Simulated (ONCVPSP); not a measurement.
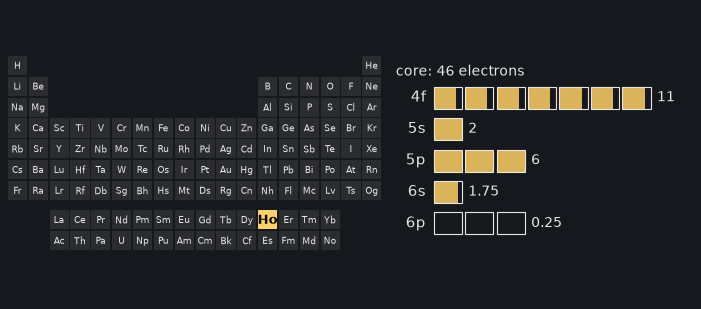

*Left, the place of holmium in the periodic table; right, the valence shells of the reference configuration: a box for each of the 2l + 1 orbitals, shaded by the share of the shell that is filled, with the electron count at the right.*

# Pseudopotential generation for Ho

System: holmium (Ho, Z = 67), core [Kr] 4d10, reference valence 4f11 5s2 5p6 6s1.75 6p0.25, valence charge 21.
Method: ONCV potential, PBE, scalar-relativistic, made with ONCVPSP 4.0.1.

## Results in brief

- outcome: generated, with a ghost state
- cutoffs needed: 724 Ha and 1119 Ha (the cutoffs at which the residual kinetic energy of the hardest occupied pseudo-wave falls to 1 and 0.1 mHa per electron)
- ghost test: GHOST(-) flagged for s at -798.6 eV, p at -316.7 eV, d at -67.1 eV; GHOST(+) flagged for s at 109.4 eV (flags above 300 eV left out)
- configuration tests: 1 of 4 tests not solved
- rms error of d²Exc/dni dnj: 4.61 mHa without and 1.67 mHa with the model core
- largest excitation error among the tests solved: +14 meV (all-electron minus pseudo) for 4f11 5s2 5p6 6s0 6p0
- range over which the phases arctan(r R′/R) at the test radius agree within 0.05 rad (a looser test near the poles than one of phase shifts): s: up to about 3.8 Ha; p: over the whole range computed; d: from about -2.2 Ha upwards; f: over the whole range computed
- hardware: 1 CPU thread, shared host
- wall time: 6.1 s

## Remarks

The potential has a bound ghost state, so it can't be used as it stands. The scattering phases part by more than π/2 and stay apart in s from about 4.2 Ha: a level there is either far displaced or one that only the pseudo-atom has. Warnings of the program, in the generation or the tests: wellstate: moderately localized bound state found for n= 5 l= 2; psatom: WARNING lschvkbb convergence error n,l,iter= 4 3 3.

## Input file
```
# ATOM AND REFERENCE CONFIGURATION
# atsym  z   nc   nv     iexc    psfile
  Ho 67.00    9    5        4      upf
#
#   n    l    f
    1    0    2.00
    2    0    2.00
    2    1    6.00
    3    0    2.00
    3    1    6.00
    3    2   10.00
    4    0    2.00
    4    1    6.00
    4    2   10.00
    4    3   11.00
    5    0    2.00
    5    1    6.00
    6    0    1.75
    6    1    0.25
#
# PSEUDOPOTENTIAL AND OPTIMIZATION
# lmax
    3
#
#   l,   rc,      ep,       ncon, nbas, qcut
    0    2.05    0.00    5    9    5.70
    1    2.00    0.00    4    8    5.30
    2    1.60    0.34    4    8    7.00
    3    0.70    0.00    4    9   15.40
#
# LOCAL POTENTIAL
# lloc, lpopt,  rc(5),   dvloc0
    4    5    0.60    4.00
#
# VANDERBILT-KLEINMAN-BYLANDER PROJECTORs
# l, nproj, debl
    0    2    2.50
    1    2    1.50
    2    1    3.50
    3    2    1.90
#
# MODEL CORE CHARGE
# icmod, fcfact, rcfact
    2    0.35    0.95
#
# LOG DERIVATIVE ANALYSIS
# epsh1, epsh2, depsh
   -3.00    5.00    0.02
#
# OUTPUT GRID
# rlmax, drl
    6.00    0.01
#
# TEST CONFIGURATIONS
# ncnf
    4
# nvcnf
#   n    l    f
    5
    4    3   11.00
    5    0    2.00
    5    1    6.00
    6    0    2.00
    6    1    0.00
#
    5
    4    3   11.00
    5    0    2.00
    5    1    6.00
    6    0    1.00
    6    1    0.00
#
    5
    4    3   11.00
    5    0    2.00
    5    1    6.00
    6    0    0.00
    6    1    0.00
#
    5
    4    3   10.00
    5    0    2.00
    5    1    6.00
    6    0    0.00
    6    1    0.00
#
```

Command:
```bash
oncvpsp.x < Ho.dat > Ho.out
```

## Log (extracts)
```
ONCVPSP  (Optimized Norm-Conservinng Vanderbilt PSeudopotential)
scalar-relativistic version 4.0.1

#   n    l    f        energy (Ha)
    1    0    2.00    -2.0396370E+03
    2    0    2.00    -3.4116978E+02
    2    1    6.00    -3.0222048E+02
    3    0    2.00    -7.6208952E+01
    3    1    6.00    -6.4308901E+01
    3    2   10.00    -4.9221280E+01
    4    0    2.00    -1.5063881E+01
    4    1    6.00    -1.1148727E+01
    4    2   10.00    -5.8628221E+00
    4    3   11.00    -1.2960821E-01
    5    0    2.00    -1.8658967E+00
    5    1    6.00    -9.6506839E-01
    6    0    1.75    -1.4745737E-01
    6    1    0.25    -4.8722759E-02

Reference configufation results
  iterations    44
  all-electron total energy (Ha)   -1.26163241D+04

Begin loop to  construct optimized pseudo wave functions
and semi-local pseudopoentials for all angular momenta

Calculating optimized projector #   1

 for l=   0

    Fraction of norm inside rc  0.948211
    Optimizing pswf for qcut=   5.70 a_B^-1,  ecut=  16.27 Ha
    Residual kinetic energy error=  7.44D-05 Ha

    Energy error per electron        Cutoff
         Ha          eV             Ha
         0.01000     0.27211       10.05
         0.00100     0.02721       13.18
         0.00010     0.00272       16.53
         0.00001     0.00027       49.49

Calculating optimized projector #   2

 for l=   0

    Fraction of norm inside rc  0.050409
    Optimizing pswf for qcut=   5.70 a_B^-1,  ecut=  16.27 Ha
    Residual kinetic energy error=  2.71D-05 Ha

    Energy error per electron        Cutoff
         Ha          eV             Ha
         0.01000     0.27211        6.39
         0.00100     0.02721       11.43
         0.00010     0.00272       14.62
         0.00001     0.00027       22.39

Calculating optimized projector #   1

 for l=   1

    Fraction of norm inside rc  0.829229
    Optimizing pswf for qcut=   5.30 a_B^-1,  ecut=  14.04 Ha
    Residual kinetic energy error=  4.78D-05 Ha

    Energy error per electron        Cutoff
         Ha          eV             Ha
         0.01000     0.27211        5.71
         0.00100     0.02721        7.34
         0.00010     0.00272       12.03
         0.00001     0.00027       44.32

Calculating optimized projector #   2

 for l=   1

    Fraction of norm inside rc  0.021447
    Optimizing pswf for qcut=   5.30 a_B^-1,  ecut=  14.04 Ha
    Residual kinetic energy error=  8.06D-06 Ha

    Energy error per electron        Cutoff
         Ha          eV             Ha
         0.01000     0.27211        3.49
         0.00100     0.02721        5.51
         0.00010     0.00272        7.37
         0.00001     0.00027       13.63

WARNING wellstate: moderately localized bound state found for n= 5 l=  2
WARNING scattering state with energy  0.05000000
WARNING will be used for the first projector

   Wellstate for l =  2  n =  5
     eigenvalue =   0.0500
     asymptotic potential =   0.5500
     half-point radius =  3.6199

Calculating optimized projector #   1

 for l=   2

    Fraction of norm inside rc  0.237661
    Optimizing pswf for qcut=   7.00 a_B^-1,  ecut=  24.52 Ha
    Residual kinetic energy error=  8.47D-07 Ha

    Energy error per electron        Cutoff
         Ha          eV             Ha
         0.01000     0.27211        6.91
         0.00100     0.02721        9.35
         0.00010     0.00272       11.82
         0.00001     0.00027       19.72

   Wellstate for l =  3  n =  5
     eigenvalue =   1.7704
     asymptotic potential =   2.2704
     half-point radius =  2.5375

Calculating optimized projector #   1

 for l=   3

    Fraction of norm inside rc  0.483818
    Optimizing pswf for qcut=  15.43 a_B^-1,  ecut= 118.99 Ha
    Residual kinetic energy error=  1.09D-01 Ha

    Energy error per electron        Cutoff
         Ha          eV             Ha
         0.01000     0.27211      592.94
         0.00100     0.02721      723.91
         0.00010     0.00272     1118.99

Calculating optimized projector #   2

 for l=   3

    Fraction of norm inside rc  0.069339
    Optimizing pswf for qcut=  15.43 a_B^-1,  ecut= 118.99 Ha
    Residual kinetic energy error=  2.23D-02 Ha

    Energy error per electron        Cutoff
         Ha          eV             Ha
         0.01000     0.27211      130.57
         0.00100     0.02721      476.92
         0.00010     0.00272      889.44
         0.00001     0.00027     1130.75

Construct Vanderbilt / Kleinmman-Bylander projectors

B matrix Hermiticity error, ll=   0
   1   2    1.4232E-04

  Orthonormal projector coefficients  2.7796E+01  1.3836E+00

B matrix Hermiticity error, ll=   1
   1   2    4.2201E-05

  Orthonormal projector coefficients  1.7974E+01  8.6452E-01

B matrix Hermiticity error, ll=   3
   1   2    5.3209E-04

  Orthonormal projector coefficients -2.1678E+02 -1.8322E+01

Model core correction analysis
  based on d2Exc/dn_idn_j

d2excae - all-electron derivatives

   -1.923908D-02   -1.214622D-02   -9.145226D-03   -1.273203D-03
   -4.601890D-04
   -1.214602D-02   -2.596845D-02   -2.256772D-02   -1.458576D-03
   -6.463797D-04
   -9.145038D-03   -2.256766D-02   -2.319217D-02   -2.782552D-03
   -7.277863D-04
   -1.272956D-03   -1.458096D-03   -2.781435D-03   -2.749852D-02
   -2.080693D-02
   -4.598595D-04   -6.463272D-04   -7.273464D-04   -2.079232D-02
   -2.876754D-02

d2excps - pseudofunction derivatives with no core correction

   -4.023799D-02   -1.807985D-02   -1.224107D-02   -1.722786D-03
   -6.085589D-04
   -1.807980D-02   -2.556286D-02   -2.254184D-02   -1.466195D-03
   -6.487651D-04
   -1.224096D-02   -2.254182D-02   -2.299472D-02   -2.832599D-03
   -7.303714D-04
   -1.722556D-03   -1.465726D-03   -2.831483D-03   -2.750124D-02
   -2.080753D-02
   -6.082325D-04   -6.487155D-04   -7.299323D-04   -2.079293D-02
   -2.876647D-02

rms 2nd derivative error    4.609551E-03

amplitude prefactor, scale prefactor
    7.6817    1.2290

d2excps - pseudofunction derivatives with core correction

   -2.614900D-02   -1.407080D-02   -1.032554D-02   -1.396585D-03
   -5.115366D-04
   -1.407064D-02   -2.332020D-02   -2.124223D-02   -1.290726D-03
   -5.826256D-04
   -1.032538D-02   -2.124216D-02   -2.227342D-02   -2.727879D-03
   -6.923188D-04
   -1.396339D-03   -1.290240D-03   -2.726761D-03   -2.748735D-02
   -2.080231D-02
   -5.112057D-04   -5.825701D-04   -6.918772D-04   -2.078771D-02
   -2.876450D-02

rms 2nd derivative error    1.666392E-03

Pseudoatom total energy -170.453962

Diagnostic tests using Vanderbilt-Kleinman-Bylander pseudopotentials
  1 or more projectors used as specified by nproj input data

   l    rcore       rmatch      e in        delta e   norm test  slope test

   0   2.0562070   2.1186379  -1.8658967   0.0000009   1.0001402   1.0001335
   0   2.0562070   2.1186379  -0.1474574   0.0000015   1.0000266   1.0000222

   1   2.0075895   2.0685442  -0.9650684  -0.0000017   1.0001035   1.0001115
   1   2.0075895   2.0685442  -0.0487228   0.0000008   1.0000353   1.0000310

   2   1.6089762   1.6578282   0.0500000   0.0000136   1.0000025   1.0000025

   3   0.7005357   0.7218055  -0.1296082   0.0004286   1.0004360   1.0001545
   3   0.7005357   0.7218055   1.7703918   0.0000748   1.0008695   1.0008695

 Testing for bound ghosts
   n   l    E NL Schr. Eq   E Basis Diag.   E Cutoff

       0                      -29.347936     82.98  WARNING - GHOST(-)
   1   0       -1.865896       -1.865885     82.98
   2   0       -0.147456       -0.105341     82.98

       1                      -11.637487     75.27  WARNING - GHOST(-)
   2   1       -0.965070       -0.965043     75.27
   3   1       -0.048722        0.077115     75.27

       2                       -2.467664     99.00  WARNING - GHOST(-)
   3   2       -0.048391        0.014044     99.00

   4   3       -0.129180       -0.057663   1004.14

 Testing for highly-localized positive-energy ghosts
       l    <radius>/rc     E Basis Diag.   E Cutoff

       0        0.732318        4.021525     82.98  WARNING - GHOST(+)

       3        0.455254      493.281001   1004.14  WARNING - GHOST(+)

Test configuration 0

   n   l     f        eae           eps        diff
   1   0  2.0000-2039.63701750
   2   0  2.0000 -341.16978228
   2   1  6.0000 -302.22048376
   3   0  2.0000  -76.20895184
   3   1  6.0000  -64.30890125
   3   2 10.0000  -49.22128024
   4   0  2.0000  -15.06388086
   4   1  6.0000  -11.14872691
   4   2 10.0000   -5.86282210
   4   3 11.0000   -0.12960821   -0.12917966    4.29D-04
   5   0  2.0000   -1.86589671   -1.86589584    8.61D-07
   5   1  6.0000   -0.96506839   -0.96507006   -1.67D-06
   6   0  1.7500   -0.14745737   -0.14745588    1.50D-06
   6   1  0.2500   -0.04872276   -0.04872193    8.29D-07

    Total energies and differences
      AE_ref= -1.26163241D+04  AE_tst= -1.26163241D+04  dif=  0.00D+00
      PS_ref= -1.70453962D+02  PS_tst= -1.70453962D+02  dif=  3.69D-13
      PSP excitation error= -3.69D-13

Test configuration 1

   n   l     f        eae           eps        diff
   1   0  2.0000-2039.62290091
   2   0  2.0000 -341.15578145
   2   1  6.0000 -302.20646956
   3   0  2.0000  -76.19512378
   3   1  6.0000  -64.29507009
   3   2 10.0000  -49.20743062
   4   0  2.0000  -15.04995608
   4   1  6.0000  -11.13477119
   4   2 10.0000   -5.84882187
   4   3 11.0000   -0.11551181   -0.11505939    4.52D-04
   5   0  2.0000   -1.85131365   -1.85134961   -3.60D-05
   5   1  6.0000   -0.95059201   -0.95062008   -2.81D-05
   6   0  2.0000   -0.13922608   -0.13922653   -4.48D-07

    Total energies and differences
      AE_ref= -1.26163241D+04  AE_tst= -1.26163487D+04  dif= -2.46D-02
      PS_ref= -1.70453962D+02  PS_tst= -1.70478436D+02  dif= -2.45D-02
      PSP excitation error= -1.39D-04

Test configuration 2

   n   l     f        eae           eps        diff
   1   0  2.0000-2039.86288166
   2   0  2.0000 -341.39475511
   2   1  6.0000 -302.44557870
   3   0  2.0000  -76.43277895
   3   1  6.0000  -64.53275153
   3   2 10.0000  -49.44523371
   4   0  2.0000  -15.28812980
   4   1  6.0000  -11.37314616
   4   2 10.0000   -6.08747897
   4   3 11.0000   -0.35465634   -0.35426844    3.88D-04
   5   0  2.0000   -2.09299742   -2.09291145    8.60D-05
   5   1  6.0000   -1.19171163   -1.19169456    1.71D-05
   6   0  1.0000   -0.32895619   -0.32894221    1.40D-05

    Total energies and differences
      AE_ref= -1.26163241D+04  AE_tst= -1.26161160D+04  dif=  2.08D-01
      PS_ref= -1.70453962D+02  PS_tst= -1.70246447D+02  dif=  2.08D-01
      PSP excitation error=  5.02D-04

Test configuration 3

   n   l     f        eae           eps        diff
   1   0  2.0000-2040.14541002
   2   0  2.0000 -341.67540190
   2   1  6.0000 -302.72642396
   3   0  2.0000  -76.71130269
   3   1  6.0000  -64.81131332
   3   2 10.0000  -49.72398569
   4   0  2.0000  -15.56744280
   4   1  6.0000  -11.65275653
   4   2 10.0000   -6.36749108
   4   3 11.0000   -0.63498034   -0.63475337    2.27D-04
   5   0  2.0000   -2.37646026   -2.37618482    2.75D-04
   5   1  6.0000   -1.47301098   -1.47289544    1.16D-04

    Total energies and differences
      AE_ref= -1.26163241D+04  AE_tst= -1.26156819D+04  dif=  6.42D-01
      PS_ref= -1.70453962D+02  PS_tst= -1.69812285D+02  dif=  6.42D-01
      PSP excitation error=  5.10D-04

Test configuration 4

psatom: WARNING lschvkbb convergence error n,l,iter=   4   3   3
ea(ii),et,emin,emax -1.291797E-01 -1.420976E-01 -1.420976E-01 -1.420976E-01
run_config: WARNING for fully non-local PS atom, stg. 1
 WARNING no output for configuration 5
```

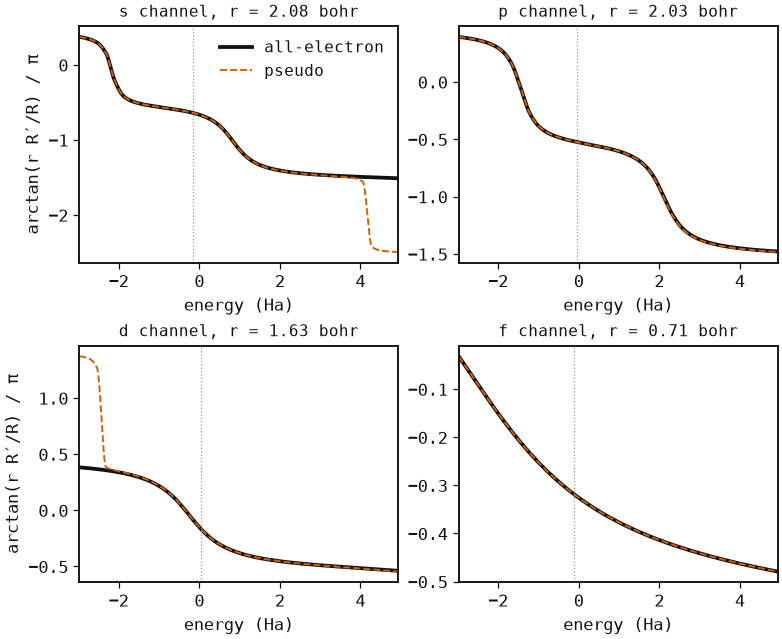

*Unwrapped phase arctan(r R′/R) in units of π against energy, all-electron (solid) and pseudo (dashed); the pseudo phase is matched to the all-electron one at the reference energy. Here R(r) is the radial function. A near-vertical step is a level narrower than the spacing of the points behind the curves. The dotted line marks the reference energy of the channel.*

- Ghost states: Going away from the reference energies, the phases part by more than π/2 in: s at about 4.2 Ha (above its reference energy, pseudo phase lower, at the flagged ghost); d at about -2.4 Ha (below its reference energy, pseudo phase higher, at the flagged ghost). Such a step is either a state that only one of the two atoms has or an ordinary level shifted in energy. The separate test gives: GHOST(-) flagged for s at -798.6 eV, p at -316.7 eV, d at -67.1 eV; GHOST(+) flagged for s at 109.4 eV (flags above 300 eV left out). The other bound ghosts lie below the range of the plot.
- Range over which the phases agree within 0.05 rad: s: up to about 3.8 Ha; p: over the whole range drawn; d: from about -2.2 Ha upwards; f: over the whole range drawn.
- First channel to depart above its reference energy: the s channel: its phase error passes 0.05 rad 3.9 Ha above its reference energy, while p stays within 0.05 rad to the top of the range.

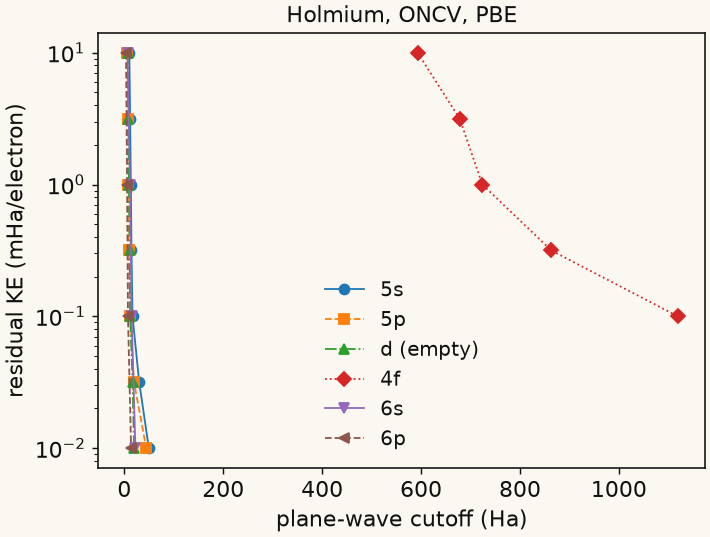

*Residual kinetic energy of the pseudo-waves (the first of each channel, and further valence shells) beyond the plane-wave cutoff, as the generator prints it.*

- Cutoffs for 1 mHa per electron: 4f: 724 Ha; 5s: 13 Ha; 6s: 11 Ha; d (empty): 9.3 Ha; 5p: 7.3 Ha; 6p: 5.5 Ha.
- Cutoffs for the occupied states: 724 Ha for 1 mHa and 1119 Ha for 0.1 mHa per electron. The first is set by 4f.
- Hardest wave at 1 mHa per electron: 4f, with rc = 0.70 bohr and qcut = 15.4 1/bohr. The optimisation minimises, but can't always remove, the kinetic energy above qcut²/2 = 118.6 Ha, and a larger rc would as a rule soften the wave at some cost in transferability. The potential isn't sound: its ghost test gives GHOST(-) flagged for s at -798.6 eV, p at -316.7 eV, d at -67.1 eV; GHOST(+) flagged for s at 109.4 eV (flags above 300 eV left out).

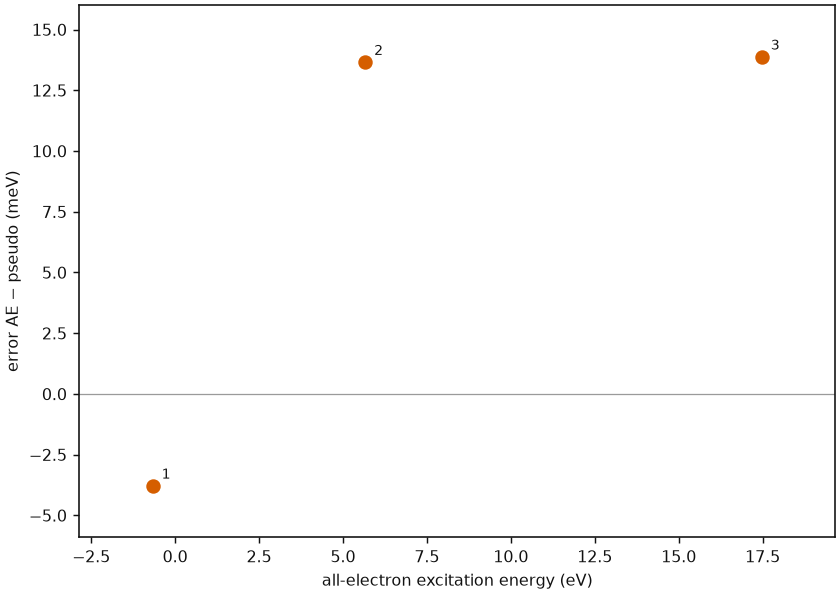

*Errors, all-electron minus pseudo, of the energies of valence configurations relative to the unpolarised reference 4f11 5s2 5p6 6s1.75 6p0.25. Points: 1 = 4f11 5s2 5p6 6s2 6p0; 2 = 4f11 5s2 5p6 6s1 6p0; 3 = 4f11 5s2 5p6 6s0 6p0. Not all tests gave a result: 1 of 4 tests not solved.*

- Worst configuration: 4f11 5s2 5p6 6s0 6p0 (charge +2): the error is +14 meV on an all-electron energy of +17.47 eV relative to the reference, or 0.079 %.
- Errors in meV: 4f11 5s2 5p6 6s2 6p0: -3.8; 4f11 5s2 5p6 6s1 6p0: +14; 4f11 5s2 5p6 6s0 6p0: +14.
